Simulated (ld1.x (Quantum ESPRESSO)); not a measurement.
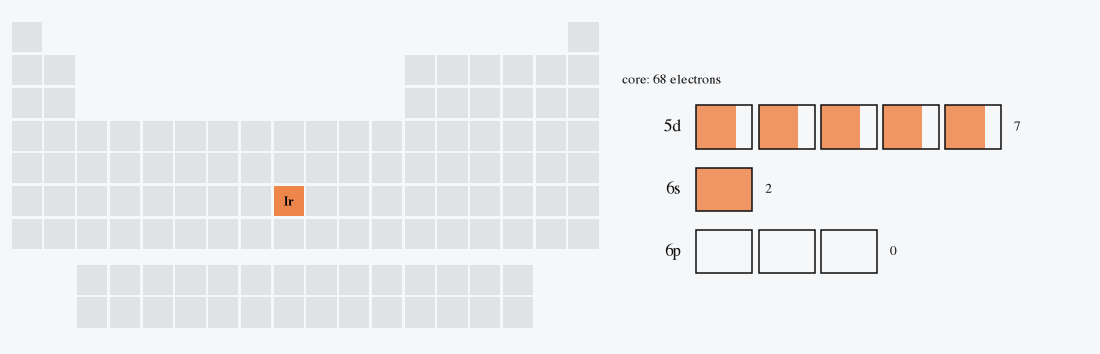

Left, the place of iridium in the periodic table; right, the valence shells of the reference configuration: a box for each of the 2l + 1 orbitals, shaded by the share of the shell that is filled, with the electron count at the right.

## Pseudopotential generation for Ir (part 1 of 2)

Iridium (Ir, Z = 77), core [Xe] 4f14, reference valence 5d7 6s2 6p0, valence charge 9. Computed at this level: RRKJ potential, PBE, fully relativistic, made with ld1.x (Quantum ESPRESSO) 7.5.

## The input
```
 &input
   title='Ir', zed=77., rel=2, dft='PBE', iswitch=3,
   config='[Xe] 4f14 5d7 6s2 6p0', rel_dist='average',
   nld=5, rlderiv=2.65, eminld=-3.0, emaxld=5.0, deld=0.02
 /
 &inputp
   pseudotype=2, tm=.false., rho0=0.001, lloc=2,
   nlcc=.true., new_core_ps=.true., rcore=1.00,
   file_pseudopw='Ir.UPF', file_wfcaegen='ae.wfc', file_wfcncgen='nc.wfc', file_beta='beta', file_chi='chi'
 /
3
6S  1  0   2.00   0.00  2.30  2.30  0.0
6P  2  1   0.00   0.00  2.45  2.45  0.0
5D  3  2   7.00   0.00  1.35  1.35  0.0
 &test
   configts(1)='5d7 6s2 6p0'
 /
```

## Input of the test run
```
 &input
   title='Ir', zed=77., rel=2, dft='PBE', iswitch=2,
   config='[Xe] 4f14 5d7 6s2 6p0', rel_dist='average'
 /
 &test
   file_pseudo='Ir.UPF', nconf=8,
   configts(1)='5d7 6s2 6p0',
   configts(2)='5d7 6s1 6p0',
   configts(3)='5d7 6s0 6p0',
   configts(4)='5d6 6s0 6p0',
   configts(5)='5d6 6s2 6p1',
   configts(6)='5d6 6s2 6p0',
   configts(7)='5d7 6s0 6p2',
   configts(8)='5d7.5 6s1.5 6p0'
 /
```

Hardware: 1 CPU thread, shared host.

Launched with:
```bash
ld1.x < Ir.in > Ir.out
```

## Output
```
     Program LD1 v.7.5
     --------------------------- All-electron run ----------------------------

     Ir
     dirac relativistic calculation

     atomic number is 77.00
     dft =PBE   lsd =0 sic =0 latt =0  beta=0.20 tr2=1.0E-14
     Exchange-correlation= PBE
                           (   1   4   3   4   0   0   0)
     mesh =1277 r(mesh) = 100.10249 a.u. xmin = -7.00 dx = 0.01250
     1 Ry =  13.60569312 eV, c = 137.03599908

     n l j   nl                  e(Ry)          e(Ha)          e(eV)
     Spin orbit split results
     1 0 0.5 1S 1( 2.00)     -5587.4559     -2793.7280    -76021.2109
     2 0 0.5 2S 1( 2.00)      -976.6759      -488.3380    -13288.3529
     2 1 0.5 2P 1( 2.00)      -935.4531      -467.7266    -12727.4884
     2 1 1.5 2P 1( 4.00)      -815.8113      -407.9056    -11099.6778
     3 0 0.5 3S 1( 2.00)      -228.4157      -114.2079     -3107.7543
     3 1 0.5 3P 1( 2.00)      -209.9766      -104.9883     -2856.8773
     3 1 1.5 3P 1( 4.00)      -183.7794       -91.8897     -2500.4457
     4 0 0.5 4S 1( 2.00)       -48.7270       -24.3635      -662.9640
     4 1 0.5 4P 1( 2.00)       -40.9508       -20.4754      -557.1645
     4 1 1.5 4P 1( 4.00)       -34.7554       -17.3777      -472.8708
     3 2 1.5 3D 1( 4.00)      -153.0482       -76.5241     -2082.3275
     3 2 2.5 3D 1( 6.00)      -147.3882       -73.6941     -2005.3187
     5 0 0.5 5S 1( 2.00)        -7.1845        -3.5922       -97.7501
     5 1 0.5 5P 1( 2.00)        -4.7448        -2.3724       -64.5567
     5 1 1.5 5P 1( 4.00)        -3.7464        -1.8732       -50.9720
     4 2 1.5 4D 1( 4.00)       -22.0244       -11.0122      -299.6576
     4 2 2.5 4D 1( 6.00)       -20.8746       -10.4373      -284.0138
     4 3 2.5 4F 1( 6.00)        -4.6862        -2.3431       -63.7585
     4 3 3.5 4F 1( 8.00)        -4.4569        -2.2285       -60.6394
     5 2 1.5 5D 1( 2.80)        -0.5808        -0.2904        -7.9023
     5 2 2.5 5D 1( 4.20)        -0.4908        -0.2454        -6.6781
     6 0 0.5 6S 1( 2.00)        -0.4659        -0.2330        -6.3392
     6 1 0.5 6P 1( 0.00)        -0.1218        -0.0609        -1.6577
     6 1 1.5 6P 1( 0.00)        -0.0792        -0.0396        -1.0782
     Averaged results
     1 0     1S 1( 2.00)     -5587.4559     -2793.7280    -76021.2109
     2 0     2S 1( 2.00)      -976.6759      -488.3380    -13288.3529
     2 1     2P 1( 6.00)      -855.6919      -427.8459    -11642.2813
     3 0     3S 1( 2.00)      -228.4157      -114.2079     -3107.7543
     3 1     3P 1( 6.00)      -192.5118       -96.2559     -2619.2562
     4 0     4S 1( 2.00)       -48.7270       -24.3635      -662.9640
     4 1     4P 1( 6.00)       -36.8205       -18.4103      -500.9687
     3 2     3D 1(10.00)      -149.6522       -74.8261     -2036.1222
     5 0     5S 1( 2.00)        -7.1845        -3.5922       -97.7501
     5 1     5P 1( 6.00)        -4.0792        -2.0396       -55.5003
     4 2     4D 1(10.00)       -21.3346       -10.6673      -290.2714
     4 3     4F 1(14.00)        -4.5552        -2.2776       -61.9762
     5 2     5D 1( 7.00)        -0.5268        -0.2634        -7.1678
     6 0     6S 1( 2.00)        -0.4659        -0.2330        -6.3392
     6 1     6P 1( 0.00)        -0.0934        -0.0467        -1.2714

     final scf error:  4.2E-15 reached in  28 iterations

     Etot =  -35716.068555 Ry,  -17858.034278 Ha, -485941.868324 eV

     Ekin =   40716.074864 Ry,   20358.037432 Ha,  553970.419770 eV
     Encl =  -89655.884674 Ry,  -44827.942337 Ha,-1219830.453539 eV
     Eh   =   13921.550215 Ry,    6960.775107 Ha,  189412.340018 eV
     Exc  =    -697.808960 Ry,    -348.904480 Ha,   -9494.174572 eV

     normalization and overlap integrals

     s(1S/1S) =  1.000000  <r> =   0.0174  <r2> =    0.0004  r(max) =   0.0108
     s(2S/2S) =  1.000000  <r> =   0.0729  <r2> =    0.0064  r(max) =   0.0620
     s(2P/2P) =  1.000000  <r> =   0.0602  <r2> =    0.0045  r(max) =   0.0465
     s(2P/2P) =  1.000000  <r> =   0.0685  <r2> =    0.0057  r(max) =   0.0533
     s(3S/3S) =  1.000000  <r> =   0.1899  <r2> =    0.0414  r(max) =   0.1749
     s(3P/3P) =  1.000000  <r> =   0.1801  <r2> =    0.0378  r(max) =   0.1643
     s(3P/3P) =  1.000000  <r> =   0.1954  <r2> =    0.0443  r(max) =   0.1793
     s(4S/4S) =  1.000000  <r> =   0.4232  <r2> =    0.2023  r(max) =   0.3990
     s(4P/4P) =  1.000000  <r> =   0.4267  <r2> =    0.2074  r(max) =   0.3990
     s(4P/4P) =  1.000000  <r> =   0.4604  <r2> =    0.2411  r(max) =   0.4247
     s(3D/3D) =  1.000000  <r> =   0.1705  <r2> =    0.0341  r(max) =   0.1396
     s(3D/3D) =  1.000000  <r> =   0.1752  <r2> =    0.0359  r(max) =   0.1432
     s(5S/5S) =  1.000000  <r> =   0.9786  <r2> =    1.0753  r(max) =   0.8880
     s(5P/5P) =  1.000000  <r> =   1.0649  <r2> =    1.2832  r(max) =   0.9453
     s(5P/5P) =  1.000000  <r> =   1.1646  <r2> =    1.5369  r(max) =   1.0317
     s(4D/4D) =  1.000000  <r> =   0.4719  <r2> =    0.2578  r(max) =   0.4195
     s(4D/4D) =  1.000000  <r> =   0.4832  <r2> =    0.2701  r(max) =   0.4301
     s(4F/4F) =  1.000000  <r> =   0.5314  <r2> =    0.3460  r(max) =   0.3940
     s(4F/4F) =  1.000000  <r> =   0.5391  <r2> =    0.3564  r(max) =   0.3990
     s(5D/5D) =  1.000000  <r> =   1.6753  <r2> =    3.3735  r(max) =   1.2760
     s(5D/5D) =  1.000000  <r> =   1.7549  <r2> =    3.7240  r(max) =   1.3247
     s(6S/6S) =  1.000000  <r> =   2.8998  <r2> =    9.6519  r(max) =   2.4138
     s(6P/6P) =  1.000000  <r> =   4.1769  <r2> =   20.7512  r(max) =   3.1383
     s(6P/6P) =  1.000000  <r> =   4.8488  <r2> =   28.0893  r(max) =   3.6462

     ------------------------ End of All-electron run ------------------------

     --------------------- Generating NC pseudopotential ---------------------

      Generating local pot.: lloc=2, j= 1.50, matching radius rcloc =   1.3500

      Generating local pot.: lloc=2, j= 2.50, matching radius rcloc =   1.3500

      Computing core charge for nlcc:

       r > 1.01 : true rho core
      Core charge pseudized with two Bessel functions
      Integrated core pseudo-charge :  21.05

     Fully relativistic calculation: |psi|^2

     Wfc 6S LC norm =  0.99994130 SC norm =  0.00005616 missing  0.00000254

     Wfc 6P LC norm =  0.99997361 SC norm =  0.00002617 missing  0.00000022

     Wfc 6P LC norm =  0.99998110 SC norm =  0.00001576 missing  0.00000314

      Wfc   6S  rcut= 2.296  Estimated cut-off energy=        8.27 Ry
      Using 4 Bessel functions for this wfc, rho(0) = 0.001
      This function has    0 nodes for 0 < r <    2.296

      Wfc   6P  rcut= 2.475  Estimated cut-off energy=       27.80 Ry
      This function has    0 nodes for 0 < r <    2.475

      Wfc   6P  rcut= 2.475  Estimated cut-off energy=       27.46 Ry
      This function has    0 nodes for 0 < r <    2.475

     ------------------- End of pseudopotential generation -------------------

     --------------------------- All-electron run ----------------------------

     Ir
     dirac relativistic calculation

     atomic number is 77.00
     dft =PBE   lsd =0 sic =0 latt =0  beta=0.20 tr2=1.0E-14
     Exchange-correlation= PBE
                           (   1   4   3   4   0   0   0)
     mesh =1277 r(mesh) = 100.10249 a.u. xmin = -7.00 dx = 0.01250
     1 Ry =  13.60569312 eV, c = 137.03599908

     n l j   nl                  e(Ry)          e(Ha)          e(eV)
     Spin orbit split results
     1 0 0.5 1S 1( 2.00)     -5587.4559     -2793.7280    -76021.2109
     2 0 0.5 2S 1( 2.00)      -976.6759      -488.3380    -13288.3529
     2 1 0.5 2P 1( 2.00)      -935.4531      -467.7266    -12727.4884
     2 1 1.5 2P 1( 4.00)      -815.8113      -407.9056    -11099.6778
     3 0 0.5 3S 1( 2.00)      -228.4157      -114.2079     -3107.7543
     3 1 0.5 3P 1( 2.00)      -209.9766      -104.9883     -2856.8773
     3 1 1.5 3P 1( 4.00)      -183.7794       -91.8897     -2500.4457
     4 0 0.5 4S 1( 2.00)       -48.7270       -24.3635      -662.9640
     4 1 0.5 4P 1( 2.00)       -40.9508       -20.4754      -557.1645
     4 1 1.5 4P 1( 4.00)       -34.7554       -17.3777      -472.8708
     3 2 1.5 3D 1( 4.00)      -153.0482       -76.5241     -2082.3275
     3 2 2.5 3D 1( 6.00)      -147.3882       -73.6941     -2005.3187
     5 0 0.5 5S 1( 2.00)        -7.1845        -3.5922       -97.7501
     5 1 0.5 5P 1( 2.00)        -4.7448        -2.3724       -64.5567
     5 1 1.5 5P 1( 4.00)        -3.7464        -1.8732       -50.9720
     4 2 1.5 4D 1( 4.00)       -22.0244       -11.0122      -299.6576
     4 2 2.5 4D 1( 6.00)       -20.8746       -10.4373      -284.0138
     4 3 2.5 4F 1( 6.00)        -4.6862        -2.3431       -63.7585
     4 3 3.5 4F 1( 8.00)        -4.4569        -2.2285       -60.6394
     5 2 1.5 5D 1( 2.80)        -0.5808        -0.2904        -7.9023
     5 2 2.5 5D 1( 4.20)        -0.4908        -0.2454        -6.6781
     6 0 0.5 6S 1( 2.00)        -0.4659        -0.2330        -6.3392
     6 1 0.5 6P 1( 0.00)        -0.1218        -0.0609        -1.6577
     6 1 1.5 6P 1( 0.00)        -0.0792        -0.0396        -1.0782
     Averaged results
     1 0     1S 1( 2.00)     -5587.4559     -2793.7280    -76021.2109
     2 0     2S 1( 2.00)      -976.6759      -488.3380    -13288.3529
     2 1     2P 1( 6.00)      -855.6919      -427.8459    -11642.2813
     3 0     3S 1( 2.00)      -228.4157      -114.2079     -3107.7543
     3 1     3P 1( 6.00)      -192.5118       -96.2559     -2619.2562
     4 0     4S 1( 2.00)       -48.7270       -24.3635      -662.9640
     4 1     4P 1( 6.00)       -36.8205       -18.4103      -500.9687
     3 2     3D 1(10.00)      -149.6522       -74.8261     -2036.1222
     5 0     5S 1( 2.00)        -7.1845        -3.5922       -97.7501
     5 1     5P 1( 6.00)        -4.0792        -2.0396       -55.5003
     4 2     4D 1(10.00)       -21.3346       -10.6673      -290.2714
     4 3     4F 1(14.00)        -4.5552        -2.2776       -61.9762
     5 2     5D 1( 7.00)        -0.5268        -0.2634        -7.1678
     6 0     6S 1( 2.00)        -0.4659        -0.2330        -6.3392
     6 1     6P 1( 0.00)        -0.0934        -0.0467        -1.2714

     final scf error:  4.2E-15 reached in  28 iterations

     Etot =  -35716.068555 Ry,  -17858.034278 Ha, -485941.868324 eV

     Ekin =   40716.074864 Ry,   20358.037432 Ha,  553970.419770 eV
     Encl =  -89655.884674 Ry,  -44827.942337 Ha,-1219830.453539 eV
     Eh   =   13921.550215 Ry,    6960.775107 Ha,  189412.340018 eV
     Exc  =    -697.808960 Ry,    -348.904480 Ha,   -9494.174572 eV

     normalization and overlap integrals

     s(1S/1S) =  1.000000  <r> =   0.0174  <r2> =    0.0004  r(max) =   0.0108
     s(2S/2S) =  1.000000  <r> =   0.0729  <r2> =    0.0064  r(max) =   0.0620
     s(2P/2P) =  1.000000  <r> =   0.0602  <r2> =    0.0045  r(max) =   0.0465
     s(2P/2P) =  1.000000  <r> =   0.0685  <r2> =    0.0057  r(max) =   0.0533
     s(3S/3S) =  1.000000  <r> =   0.1899  <r2> =    0.0414  r(max) =   0.1749
     s(3P/3P) =  1.000000  <r> =   0.1801  <r2> =    0.0378  r(max) =   0.1643
     s(3P/3P) =  1.000000  <r> =   0.1954  <r2> =    0.0443  r(max) =   0.1793
     s(4S/4S) =  1.000000  <r> =   0.4232  <r2> =    0.2023  r(max) =   0.3990
     s(4P/4P) =  1.000000  <r> =   0.4267  <r2> =    0.2074  r(max) =   0.3990
     s(4P/4P) =  1.000000  <r> =   0.4604  <r2> =    0.2411  r(max) =   0.4247
     s(3D/3D) =  1.000000  <r> =   0.1705  <r2> =    0.0341  r(max) =   0.1396
     s(3D/3D) =  1.000000  <r> =   0.1752  <r2> =    0.0359  r(max) =   0.1432
     s(5S/5S) =  1.000000  <r> =   0.9786  <r2> =    1.0753  r(max) =   0.8880
     s(5P/5P) =  1.000000  <r> =   1.0649  <r2> =    1.2832  r(max) =   0.9453
     s(5P/5P) =  1.000000  <r> =   1.1646  <r2> =    1.5369  r(max) =   1.0317
     s(4D/4D) =  1.000000  <r> =   0.4719  <r2> =    0.2578  r(max) =   0.4195
     s(4D/4D) =  1.000000  <r> =   0.4832  <r2> =    0.2701  r(max) =   0.4301
     s(4F/4F) =  1.000000  <r> =   0.5314  <r2> =    0.3460  r(max) =   0.3940
     s(4F/4F) =  1.000000  <r> =   0.5391  <r2> =    0.3564  r(max) =   0.3990
     s(5D/5D) =  1.000000  <r> =   1.6753  <r2> =    3.3735  r(max) =   1.2760
     s(5D/5D) =  1.000000  <r> =   1.7549  <r2> =    3.7240  r(max) =   1.3247
     s(6S/6S) =  1.000000  <r> =   2.8998  <r2> =    9.6519  r(max) =   2.4138
     s(6P/6P) =  1.000000  <r> =   4.1769  <r2> =   20.7512  r(max) =   3.1383
     s(6P/6P) =  1.000000  <r> =   4.8488  <r2> =   28.0893  r(max) =   3.6462

     ------------------------ End of All-electron run ------------------------

     Computing logarithmic derivative in   2.65107
     Computing logarithmic derivative in   2.65107
     Computing the partial wave expansion
     R is outside the sphere for l=    0 j= 0.50
     R is outside the sphere for l=    1 j= 0.50
     R is outside the sphere for l=    1 j= 1.50
       no projector for channel:   2
       no projector for channel:   2

     ---------------------- Testing the pseudopotential ----------------------

     Ir
     dirac relativistic calculation

     atomic number is 77.00   valence charge is  9.00
     dft =PBE   lsd =0 sic =0 latt =0  beta=0.20 tr2=1.0E-14
     mesh =1277 r(mesh) = 100.10249 xmin = -7.00 dx = 0.01250

     n l  j  nl             e AE (Ry)       e PS (Ry)    De AE-PS (Ry)
     3 2 1.5 5D   1( 2.80)       -0.58081       -0.52535       -0.05546  !
     3 2 2.5 5D   1( 4.20)       -0.49083       -0.52535        0.03452  !
     1 0 0.5 6S   1( 2.00)       -0.46592       -0.46592        0.00000
     2 1 0.5 6P   1( 0.00)       -0.12184       -0.12184       -0.00000
     2 1 1.5 6P   1( 0.00)       -0.07925       -0.07925        0.00000

     eps = 8.2E-15  iter = 18

     Etot =  -35716.068555 Ry,  -17858.034278 Ha, -485941.868324 eV
     Etotps =   -90.074763 Ry,     -45.037381 Ha,   -1225.529578 eV

     Ekin =      30.772948 Ry,      15.386474 Ha,     418.687290 eV
     Encl =     -99.317196 Ry,     -49.658598 Ha,   -1351.279296 eV
     Ehrt =      37.373665 Ry,      18.686833 Ha,     508.494617 eV
     Ecxc =     -59.866325 Ry,     -29.933162 Ha,    -814.522846 eV
     (Ecc =     -49.277720 Ry,     -24.638860 Ha,    -670.457531 eV)
     Epseu=       0.962146 Ry,       0.481073 Ha,      13.090656 eV

     ---------------------- End of pseudopotential test ----------------------
```

## Output of the test run (extracts)
```
     ---------------------- Testing the pseudopotential ----------------------

     Ir
     dirac relativistic calculation

     atomic number is 77.00   valence charge is  9.00
     dft =PBE   lsd =0 sic =0 latt =0  beta=0.20 tr2=1.0E-14
     mesh =1277 r(mesh) = 100.10249 xmin = -7.00 dx = 0.01250

     n l  j  nl             e AE (Ry)       e PS (Ry)    De AE-PS (Ry)
     3 2 1.5 5D   1( 2.80)       -0.58081       -0.52535       -0.05546  !
     3 2 2.5 5D   1( 4.20)       -0.49083       -0.52535        0.03452  !
     1 0 0.5 6S   1( 2.00)       -0.46592       -0.46592        0.00000
     2 1 0.5 6P   1( 0.00)       -0.12184       -0.12184       -0.00000
     2 1 1.5 6P   1( 0.00)       -0.07925       -0.07925        0.00000

     eps = 3.4E-15  iter = 15

     Etot =  -35716.068555 Ry,  -17858.034278 Ha, -485941.868324 eV
     Etotps =   -90.074765 Ry,     -45.037383 Ha,   -1225.529614 eV

     Ekin =      30.772945 Ry,      15.386473 Ha,     418.687253 eV
     Encl =     -99.317197 Ry,     -49.658598 Ha,   -1351.279303 eV
     Ehrt =      37.373666 Ry,      18.686833 Ha,     508.494625 eV
     Ecxc =     -59.866325 Ry,     -29.933163 Ha,    -814.522846 eV
     (Ecc =     -49.277720 Ry,     -24.638860 Ha,    -670.457531 eV)
     Epseu=       0.962146 Ry,       0.481073 Ha,      13.090658 eV

     ---------------------- End of pseudopotential test ----------------------

     ---------------------- Testing the pseudopotential ----------------------

     Ir
     dirac relativistic calculation

     atomic number is 77.00   valence charge is  9.00
     dft =PBE   lsd =0 sic =0 latt =0  beta=0.20 tr2=1.0E-14
     mesh =1277 r(mesh) = 100.10249 xmin = -7.00 dx = 0.01250

     n l  j  nl             e AE (Ry)       e PS (Ry)    De AE-PS (Ry)
     3 2 1.5 5D   1( 2.80)       -1.18281       -1.12369       -0.05912  !
     3 2 2.5 5D   1( 4.20)       -1.08976       -1.12369        0.03393  !
     1 0 0.5 6S   1( 1.00)       -0.99729       -0.99938        0.00209
     2 1 0.5 6P   1( 0.00)       -0.58440       -0.60569        0.02129  !
     2 1 1.5 6P   1( 0.00)       -0.51075       -0.51132        0.00057

     eps = 2.3E-15  iter =  9

     Etot =  -35715.341769 Ry,  -17857.670884 Ha, -485931.979888 eV
     Etotps =   -89.347023 Ry,     -44.673511 Ha,   -1215.628170 eV
     dEtot_ae =       0.726787 Ry
     dEtot_ps =       0.727743 Ry,   Delta E=      -0.000956 Ry

     Ekin =      31.348420 Ry,      15.674210 Ha,     426.516980 eV
     Encl =     -94.029248 Ry,     -47.014624 Ha,   -1279.333090 eV
     Ehrt =      32.237232 Ry,      16.118616 Ha,     438.609887 eV
     Ecxc =     -59.474577 Ry,     -29.737288 Ha,    -809.192842 eV
     (Ecc =     -49.277720 Ry,     -24.638860 Ha,    -670.457531 eV)
     Epseu=       0.571150 Ry,       0.285575 Ha,       7.770895 eV

     ---------------------- End of pseudopotential test ----------------------

     ---------------------- Testing the pseudopotential ----------------------

     Ir
     dirac relativistic calculation

     atomic number is 77.00   valence charge is  9.00
     dft =PBE   lsd =0 sic =0 latt =0  beta=0.20 tr2=1.0E-14
     mesh =1277 r(mesh) = 100.10249 xmin = -7.00 dx = 0.01250

     n l  j  nl             e AE (Ry)       e PS (Ry)    De AE-PS (Ry)
     3 2 1.5 5D   1( 2.80)       -1.85205       -1.78883       -0.06322  !
     3 2 2.5 5D   1( 4.20)       -1.75523       -1.78883        0.03360  !
     1 0 0.5 6S   1( 0.00)       -1.57863       -1.58402        0.00539  !
     2 1 0.5 6P   1( 0.00)       -1.10763       -1.26740        0.15977  !
     2 1 1.5 6P   1( 0.00)       -1.00647       -1.00647        0.00000

     eps = 2.8E-16  iter =  7

     Etot =  -35714.057473 Ry,  -17857.028737 Ha, -485914.506159 eV
     Etotps =   -88.059083 Ry,     -44.029542 Ha,   -1198.104865 eV
     dEtot_ae =       2.011082 Ry
     dEtot_ps =       2.015682 Ry,   Delta E=      -0.004600 Ry

     Ekin =      31.918995 Ry,      15.959498 Ha,     434.280052 eV
     Encl =     -88.066419 Ry,     -44.033210 Ha,   -1198.204674 eV
     Ehrt =      27.136022 Ry,      13.568011 Ha,     369.204391 eV
     Ecxc =     -59.047682 Ry,     -29.523841 Ha,    -803.384634 eV
     (Ecc =     -49.277720 Ry,     -24.638860 Ha,    -670.457531 eV)

     ---------------------- End of pseudopotential test ----------------------

     ---------------------- Testing the pseudopotential ----------------------

     Ir
     dirac relativistic calculation

     atomic number is 77.00   valence charge is  9.00
     dft =PBE   lsd =0 sic =0 latt =0  beta=0.20 tr2=1.0E-14
     mesh =1277 r(mesh) = 100.10249 xmin = -7.00 dx = 0.01250

     n l  j  nl             e AE (Ry)       e PS (Ry)    De AE-PS (Ry)
     3 2 1.5 5D   1( 2.40)       -2.77336       -2.71435       -0.05901  !
     3 2 2.5 5D   1( 3.60)       -2.66667       -2.71435        0.04768  !
     1 0 0.5 6S   1( 0.00)       -2.30796       -2.31231        0.00435
     2 1 0.5 6P   1( 0.00)       -1.76215       -1.76215        0.00000
     2 1 1.5 6P   1( 0.00)       -1.62541       -1.62541        0.00000

     eps = 2.4E-16  iter =  7

     Etot =  -35711.813139 Ry,  -17855.906569 Ha, -485883.970429 eV
     Etotps =   -85.815622 Ry,     -42.907811 Ha,   -1167.581020 eV
     dEtot_ae =       4.255417 Ry
     dEtot_ps =       4.259143 Ry,   Delta E=      -0.003726 Ry

     Ekin =      29.580494 Ry,      14.790247 Ha,     402.463128 eV
     Encl =     -78.299753 Ry,     -39.149877 Ha,   -1065.322417 eV
     Ehrt =      20.940248 Ry,      10.470124 Ha,     284.906586 eV
     Ecxc =     -58.036611 Ry,     -29.018305 Ha,    -789.628317 eV
     (Ecc =     -49.277720 Ry,     -24.638860 Ha,    -670.457531 eV)

     ---------------------- End of pseudopotential test ----------------------
```

(Continued in part 2.) Outcome of the run: generated, with a ghost state; no spin-orbit splitting in 5d; the pseudo-atom misses its reference levels by up to 0.75 eV (5d).

The calculation behind this needed 3.1 s of wall time on one thread (processor not recorded).
